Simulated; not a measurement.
C2H4AlN

Input

```
crystal:
  periodic: [false, false, false]
  atoms:
    - symbol: C
      position_ang: [-0.788291, 0.480406, 1.954820]
    - symbol: C
      position_ang: [-0.388120, 0.469848, 0.498942]
    - symbol: Al
      position_ang: [-0.930840, 2.692635, -1.532207]
    - symbol: N
      position_ang: [-0.614801, 1.388637, -0.331048]
    - symbol: H
      position_ang: [0.101601, 0.371827, 2.589800]
    - symbol: H
      position_ang: [-1.310830, 1.405606, 2.209335]
    - symbol: H
      position_ang: [-1.434488, -0.380882, 2.172861]
    - symbol: H
      position_ang: [0.147466, -0.450043, 0.191827]
basis:
  gaussian:
    orbitals: def2-TZVPD
hamiltonian:
  xc: pbe0
output: {forces: true, orbitals: {seedname: orbitals}}
```

Command:

```sh
dft run input.yaml --threads 2 --pin off --max-ram 4350MiB --events-out events.jsonl --progress --plain --runs-dir runs
```

Geometry: B3LYP/6-31G*.

Method: isolated molecule in a Gaussian basis; Kohn-Sham density functional theory, functional PBE0.

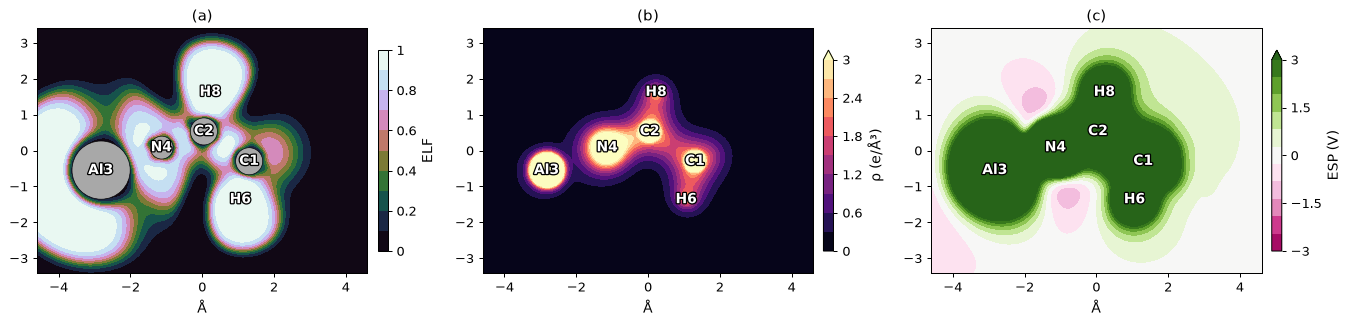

Figure 1. (a) ELF; (b) electron density; (c) electrostatic potential on the plane of atoms C1, C2 and H8. Grey discs cover the atomic cores in the ELF map.

Question: What do the fields say about this system?

Answer:
- Atoms in the plane: C, Al, N and H.
- C–N (1.26 Å): ρ at the midpoint is about 2.9 e/Å³; the ELF peaks at about 0.90 between the atoms: a multiple bond.
- C–C (1.51 Å): the density is about 1.7 e/Å³ at the midpoint; the ELF peaks at about 0.95 between the atoms (a shared electron pair).
- Al–N (1.80 Å): the density is about 0.75 e/Å³ at the midpoint; the ELF peaks at about 0.90 in the valence shell of N, 0.6 Å from its nucleus, and is about 0.55 at the midpoint.
- C–H (1.09 Å): ρ at the midpoint is about 2 e/Å³; the ELF climbs to about 1 towards the hydrogen, as it does in any bond to H (an ordinary covalent bond to hydrogen).
- In this plane, outside the dense part of the molecule, the potential is most negative (−1.2 V) near N4.

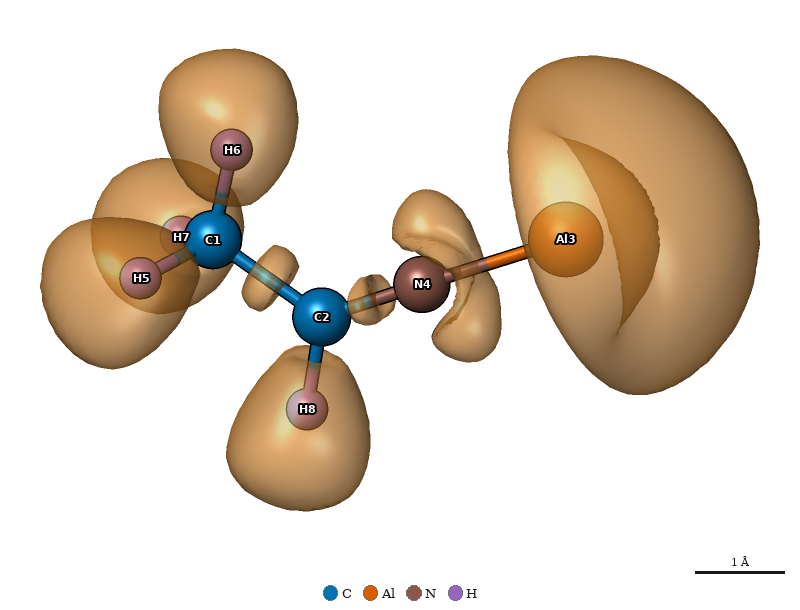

Figure 2. Isosurface of the ELF at 0.85 (orange), seen at a tilt. Core shells and regions of very low density are left out.

Question: Identify the bonds, lone pairs and shells in this picture.

Answer: At this value the surface marks out one region between bonded C–C atoms (shared pairs), one region between bonded C–N atoms (shared pairs), four regions around hydrogen nuclei, one lobe of the valence shell of N pointing towards Al and one lobe on Al, pointing away from the bonds (lone pairs).

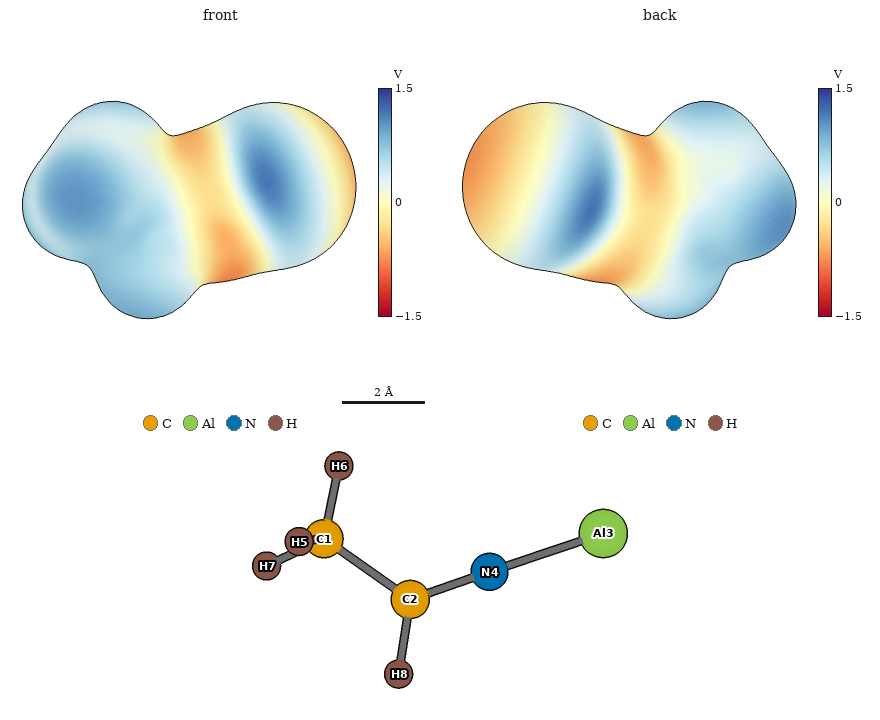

Figure 3. The electrostatic potential painted on the density surface at 0.002 e/bohr³, seen from the front and from behind; red is negative and blue positive. The bare structure is drawn below in the same view.

Question: Where is the surface potential most negative and most positive?

Answer: The most negative region (about −0.7 V) lies over N4, the most positive (about +1.2 V) over Al3.

The run behind this (8 atoms in its input) took 4.2 s of wall time on 2 threads of Arm Neoverse V2. The host was shared, so the time is rough. The program was a development build.
